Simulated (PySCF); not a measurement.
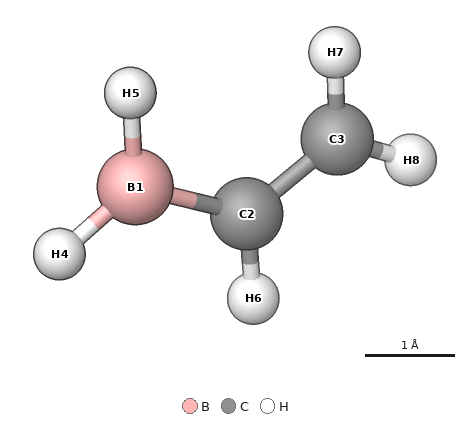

Figure 1. The input geometry (ball-and-stick view, seen at a tilt; atoms are numbered from 1 in the order of the input). Bond lengths as drawn: B–C 1.56 Å, B–H 1.16 to 1.19 Å, C–C 1.35 Å and C–H 1.04 to 1.08 Å.

**C2H5B: geometry relaxation**

System: C2H5B, SMILES BC=C.
Method: PBE0-D3(BJ)/def2-SVP geometry optimisation, gas phase (PySCF 2.14.0).

It belongs to a series of runs on one base structure; here: H on C replaced by BH2.

## The input
```
{"job": {"xc": "PBE0", "basis": "def2-SVP", "d3": "d3bj", "grid": 1, "shake": 0.01, "kind": "geom"}, "charge": 0, "multiplicity": 1}
B      1.327150     0.011220     0.116100
C     -0.148620    -0.496560     0.084390
C     -1.228770     0.281640    -0.132200
H      2.234070    -0.692430     0.291900
H      1.507130     1.169830    -0.064650
H     -0.336780    -1.544660     0.241190
H     -1.094770     1.342970    -0.287600
H     -2.204270    -0.091160    -0.146120
```

The first line tells a small driver script what to run in PySCF; the rest is the geometry in Å.

Hardware: 1 CPU thread, shared host.

Launched with:
```bash
OMP_NUM_THREADS=1 python <driver script> task.json out
```

## Log
```
step   0  E = -103.80138074  max force = 0.045116
step   1  E = -103.80556089  max force = 0.011032
step   2  E = -103.80588178  max force = 0.002013
step   3  E = -103.80592321  max force = 0.002411
step   4  E = -103.80595378  max force = 0.000753
step   5  E = -103.80596059  max force = 0.000125
optimisation converged
```

## Trajectory as extended XYZ (Å, eV, eV/Å), 6 frames, from step=0 to step=5
```
8
Properties=species:S:1:pos:R:3:forces:R:3 step=0 energy=-2824.57944
B     1.3272    0.0112    0.1161   -1.6821   0.4026  -0.2374
C    -0.1486   -0.4966    0.0844    0.4195   0.4022  -0.0331
C    -1.2288    0.2816   -0.1322    2.3200   0.3710   0.1740
H     2.2341   -0.6924    0.2919    0.9079  -0.8172   0.2147
H     1.5071    1.1698   -0.0646    0.1776   0.6239  -0.0721
H    -0.3368   -1.5447    0.2412   -0.1822  -0.8077   0.1140
H    -1.0948    1.3430   -0.2876   -0.0350   0.5634  -0.1152
H    -2.2043   -0.0912   -0.1461   -1.9257  -0.7382  -0.0449
8
Properties=species:S:1:pos:R:3:forces:R:3 step=1 energy=-2824.69319
B     1.2372    0.0316   -0.1536    0.2445  -0.1255   0.2496
C    -0.1828   -0.5428   -0.0038   -0.0256  -0.0945  -0.0621
C    -1.2582    0.2614   -0.0767   -0.5673  -0.1593  -0.1319
H     2.2193   -0.6744   -0.0231   -0.1018   0.0854  -0.1002
H     1.3905    1.2137   -0.3671   -0.0437   0.0047  -0.0282
H    -0.3623   -1.6177    0.1436    0.0513   0.0824  -0.0129
H    -1.1504    1.3415   -0.2196    0.0269   0.0312  -0.0152
H    -2.2988   -0.1228   -0.0305    0.4157   0.1756   0.1009
8
Properties=species:S:1:pos:R:3:forces:R:3 step=2 energy=-2824.70192
B     1.2426    0.0248   -0.1313    0.0227   0.0535  -0.1028
C    -0.1863   -0.5419   -0.0139   -0.0418  -0.1035  -0.0239
C    -1.2676    0.2577   -0.0934    0.0178   0.0333   0.0515
H     2.2315   -0.6684   -0.0391   -0.0676  -0.0205   0.0320
H     1.3847    1.2085   -0.3447   -0.0083   0.0298   0.0349
H    -0.3627   -1.6144    0.1353    0.0082  -0.0127   0.0481
H    -1.1502    1.3358   -0.2515   -0.0206   0.0115   0.0045
H    -2.2976   -0.1116    0.0077    0.0897   0.0086  -0.0443
8
Properties=species:S:1:pos:R:3:forces:R:3 step=3 energy=-2824.70305
B     1.2346    0.0298   -0.1371    0.0321  -0.0602  -0.0283
C    -0.1865   -0.5545   -0.0160    0.0199   0.1240  -0.0337
C    -1.2575    0.2587   -0.0944   -0.0201  -0.0333   0.0423
H     2.2173   -0.6680   -0.0405    0.0280   0.0029   0.0073
H     1.3706    1.2172   -0.3380   -0.0157  -0.0082   0.0163
H    -0.3606   -1.6260    0.1429   -0.0103   0.0137   0.0155
H    -1.1373    1.3366   -0.2539    0.0226  -0.0219  -0.0002
H    -2.2862   -0.1033    0.0061   -0.0566  -0.0170  -0.0192
8
Properties=species:S:1:pos:R:3:forces:R:3 step=4 energy=-2824.70388
B     1.2404    0.0277   -0.1425   -0.0017   0.0098   0.0387
C    -0.1854   -0.5447   -0.0170   -0.0147  -0.0088   0.0012
C    -1.2638    0.2586   -0.0912    0.0257   0.0163  -0.0201
H     2.2193   -0.6752   -0.0400    0.0070  -0.0012  -0.0178
H     1.3830    1.2153   -0.3365   -0.0045  -0.0047  -0.0069
H    -0.3594   -1.6155    0.1463    0.0027  -0.0081  -0.0034
H    -1.1484    1.3368   -0.2502   -0.0024   0.0019  -0.0038
H    -2.2912   -0.1123    0.0003   -0.0121  -0.0051   0.0120
8
Properties=species:S:1:pos:R:3:forces:R:3 step=5 energy=-2824.70406
B     1.2394    0.0268   -0.1389    0.0050   0.0058  -0.0043
C    -0.1861   -0.5469   -0.0155    0.0032  -0.0064   0.0035
C    -1.2624    0.2590   -0.0923   -0.0021   0.0001  -0.0064
H     2.2222   -0.6723   -0.0441   -0.0059  -0.0046  -0.0018
H     1.3779    1.2144   -0.3343   -0.0013   0.0030   0.0041
H    -0.3610   -1.6179    0.1465   -0.0012   0.0012   0.0036
H    -1.1446    1.3367   -0.2533    0.0002   0.0006   0.0018
H    -2.2910   -0.1093    0.0010    0.0019   0.0002  -0.0005
```

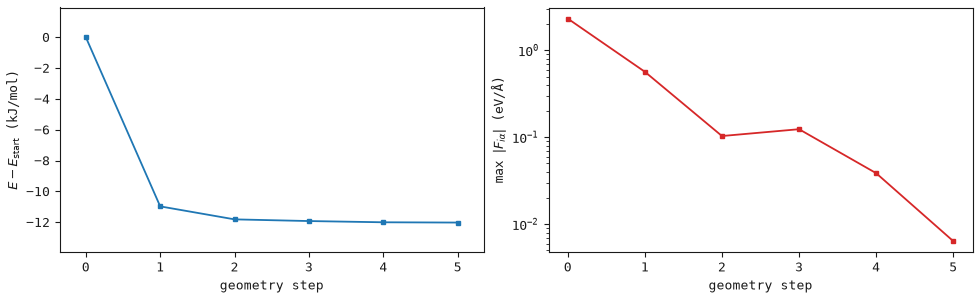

Figure 2. Progress of the relaxation, step by step (steps are counted from 0).

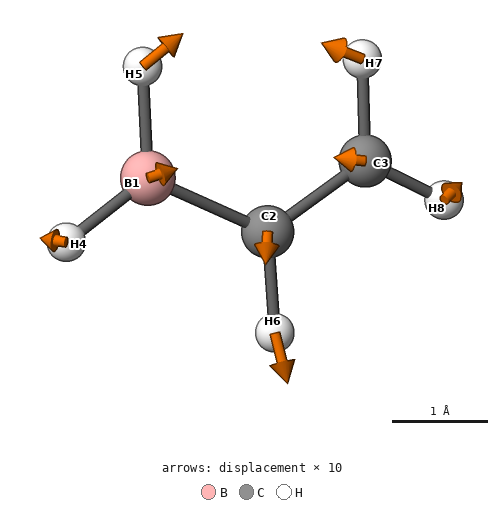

Figure 3. The starting structure with the displacements as orange arrows, magnified 10 times (ball-and-stick view, seen at a tilt). The two geometries are laid on each other by the best rigid fit. After 5 geometry steps the energy has fallen by 12.0 kJ/mol. Largest force component: 2.3 eV/Å at the start, 0.0064 eV/Å at the end. The largest moves after the best rigid fit, 0.057 Å, are those of H5 and H6. By element the largest moves are H 0.057 Å, C 0.037 Å, B 0.035 Å. Distances before and after: C3–H8 1.044 → 1.097 Å, B1–H4 1.161 → 1.210 Å, B1–H5 1.186 → 1.212 Å, C2–H6 1.076 → 1.097 Å. Among the angles that change: B1–C2–C3 124.9° → 120.8°, B1–C2–H6 118.6° → 121.5°. (Atoms are counted from 1 in the order of the input.)

## Results in brief

```tsv
quantity	value
outcome	converged
total energy	−103.805961 hartree
dipole moment	1.39 D
point group	Cs
wall time	6.2 s
peak memory	0.3 GiB
```

Hardware used: one thread of Arm Neoverse V1. The machine was shared with other jobs.
